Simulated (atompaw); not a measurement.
**F: pseudopotential generation**

- system: fluorine (F, Z = 9), core [He], reference valence 2s2 2p5, valence charge 7.
- method: PAW (atompaw) potential, PBE, non-relativistic, made with atompaw 4.2.0.5

Input:
```
F 9
GGA-PBE loggrid 1500 logderivrange -4 5 226
2 2 0 0 0 0
2 1 5
0 0 0
c
v
v
1
0.95 0.75 0.90 0.60
y
-1.85
n
y
0.65
n
custom rrkj vanderbiltortho gaussian
2 1 troulliermartins
0.95
0.75
0.95
0.95
```

The lines that ask for output files, and the closing END, are left off the end of the input.

Hardware: 1 CPU thread, shared host.

Command:
```bash
atompaw < F.input > F.log
```

Log:
```
 Completed calculations for F (AE)

 Exchange-correlation type: GGA, Perdew-Burke-Ernzerhof

 Radial integration grid is logarithmic
 r0 =   8.4897475E-04 h =   7.6407728E-03   n =      1500 rmax =   8.0000000E+01

 Non-relativistic calculation

 AEatom converged in  26 iterations
   nz     =   9.00
   delta  =       7.793362921910E-17

 All Electron Orbital energies:
  n  l      occupancy      energy
  1  0      2.0000000E+00 -4.8703367E+01
  2  0      2.0000000E+00 -2.1917082E+00
  2  1      5.0000000E+00 -8.1740828E-01

 Total energy
   Total                    :     -199.30140194207141

 ---
 Completed calculations for F (SC)

 Exchange-correlation type: GGA, Perdew-Burke-Ernzerhof

 Radial integration grid is logarithmic
 r0 =   8.4897475E-04 h =   7.6407728E-03   n =      1500 rmax =   8.0000000E+01

 Non-relativistic calculation

 SCatom converged in   1 iterations
   nz     =   9.00
   delta  =       6.194000554805E-18

 Valence Electron Orbital energies:
  n  l      occupancy      energy
   2  0      2.0000000E+00 -2.1917082E+00
   2  1      5.0000000E+00 -8.1740828E-01

 Total energy
   Total                    :     -199.30140194287341
   Valence                  :      -59.03058356936879

 PAW parameters:
       lmax =            1
         rc =   0.95075059672478412
        irc =          920
   rc_shape =   0.75005694657712474
    rc_vloc =   0.90119107382328778
    rc_core =   0.60081431099991400
   Vloc: Norm-conserving Troullier-Martins with l= 2;e=   1.0000E+00
   Projector type: RRKJ pseudization + Vanderbilt ortho.
   Gaussian compensation charge shape with gausstol =   1.0000E-04

 Number of basis functions     4
 No.   n  nodes  l      Energy         Cp coeff         Occ
  1    2    1    0   -0.2191708E+01 -0.2297564E+02  0.2000000E+01
  2  999    2    0   -0.1850000E+01 -0.2498489E+02  0.0000000E+00
  3    2    0    1   -0.8174083E+00 -0.2884635E+04  0.5000000E+01
  4  999    1    1    0.6500000E+00 -0.1062358E+04  0.0000000E+00

 Eigenvalues of overlap operator (in the basis of projectors):
    1        1.44952935E-02
    2        8.15087844E-01
    3        1.67488622E+03
    4        7.46709946E+06

 Orbital leakage outside PAW augmentation regions
   orb  is_core?  %out_of_sphere
   1 0    T           0.00
   2 0    F          47.55
   2 1    F          50.80

 Summary of PAW energies
   Total valence energy     :    -59.03309514759347
   Smooth energy            :    103.03924132313405
   One center               :   -162.07233647072752
   Smooth kinetic           :     29.73861911375306
   Vloc energy              :      1.16852127510821
   Smooth exch-corr         :     -9.02257525725902
   One-center xc            :    -11.38196608561975
```

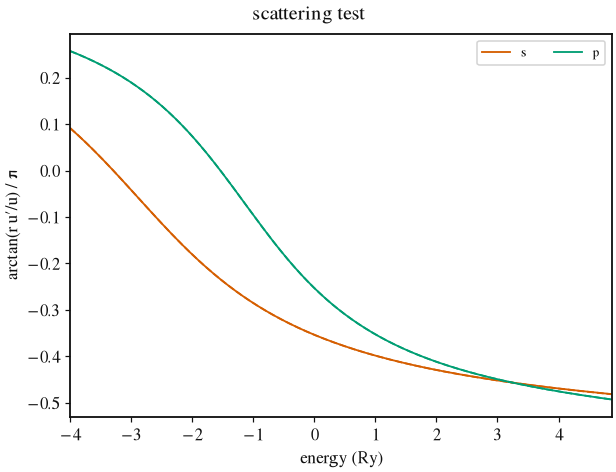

Fig. 1: Unwrapped phase arctan(r u′/u) in units of π against energy, all-electron (solid) and pseudo (dashed); the pseudo phase is matched to the all-electron one at the reference energy. Here u = r R(r).

- Poles, where the radial function vanishes at the test radius: s: all-electron at no energy in the range, pseudo at no energy in the range; p: all-electron at no energy in the range, pseudo at no energy in the range.
- Range over which the phases agree within 0.05 rad: s: over the whole range drawn; p: over the whole range drawn.

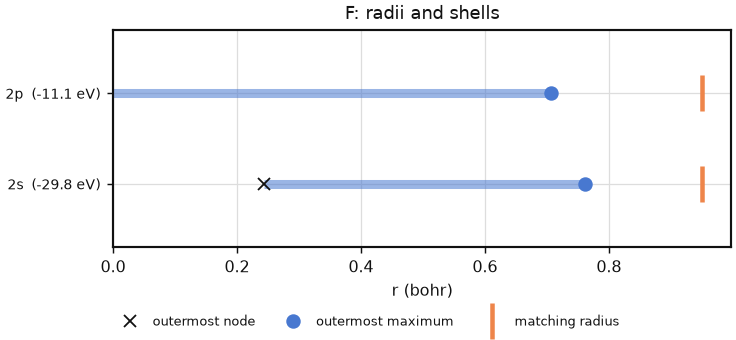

Fig. 2: Outer shells of the all-electron reference atom: each bar runs from the outermost node (or the nucleus) to the outermost maximum of u(r); the tick is the radius chosen for the pseudo-wave. Shells without a tick have no pseudo-wave of their own. Levels, nodes and maxima are from ld1.x, non-relativistic.

- Radii against the shells: 2s: 0.95 bohr, outside the maximum; 2p: 0.95 bohr, outside the maximum.

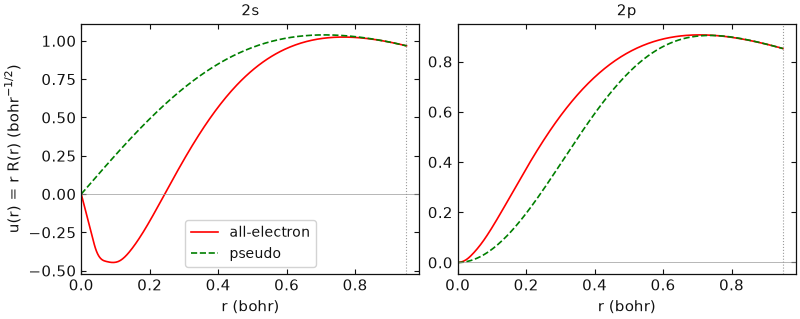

Fig. 3: Partial waves u(r) = r R(r), all-electron (solid) and pseudo (dashed). Dotted lines mark the matching radii. Pseudo-waves: 2s has no node; 2p has no node.

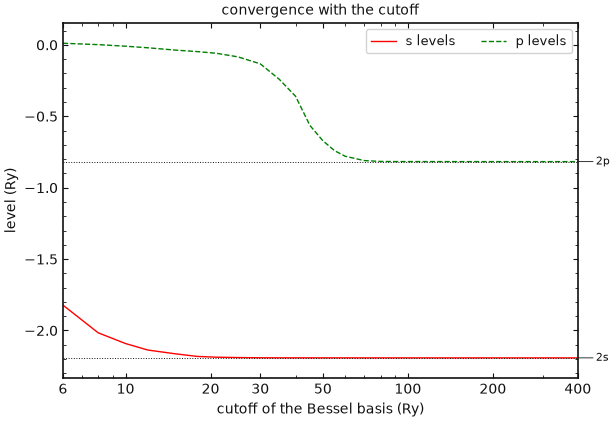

Fig. 4: The pseudo-atom Hamiltonian at the reference potential is diagonalised in spherical Bessel functions (20 bohr box) up to the cutoff. Curves: the lowest levels of each channel that holds a bound state. Dotted lines: the all-electron valence levels.

- Ghost states: no ghost state below the valence levels in the s, p, d, f channels. The curves of the valence states settle on the dotted lines.
- All-electron valence levels: 2s: -2.19 Ry; 2p: -0.82 Ry.

Summary:

- outcome: generated
- cutoffs needed: 80 Ry and 140 Ry (the cutoffs, on a coarse ladder, from which the occupation-weighted sum of valence levels, in a spherical-Bessel basis at the reference potential, stays within 10 and 1 mRy of its value at 400 Ry); ghost states and empty shells don't enter this sum
- ghost test: no ghost state below the valence levels in the s, p, d, f channels (spherical-Bessel basis up to 400 Ry, 20 bohr box)
- lowest eigenvalue of the overlap operator S in a Bessel basis (separate test): 0.011 (s channel)
- overlap eigenvalues printed by atompaw (projector basis): 0.0145, 0.815, 1.67e+03, 7.47e+06
- share of each valence orbital outside the PAW sphere: 2s 48 %, 2p 51 %
- range over which the phases arctan(r u′/u) at the test radius agree within 0.05 rad (a looser test near the poles than one of phase shifts): s: over the whole range computed; p: over the whole range computed
- valence energy, all-electron and PAW: −59.0306 and −59.0331 Ry
- wall time: 0.54 s

Remarks:

The largest overlap eigenvalue is huge, which shows projectors of very large norm; these can arise where the partial waves of a channel are much alike inside the sphere. The overlap operator is close to singular, which makes the set fragile in plane-wave runs.
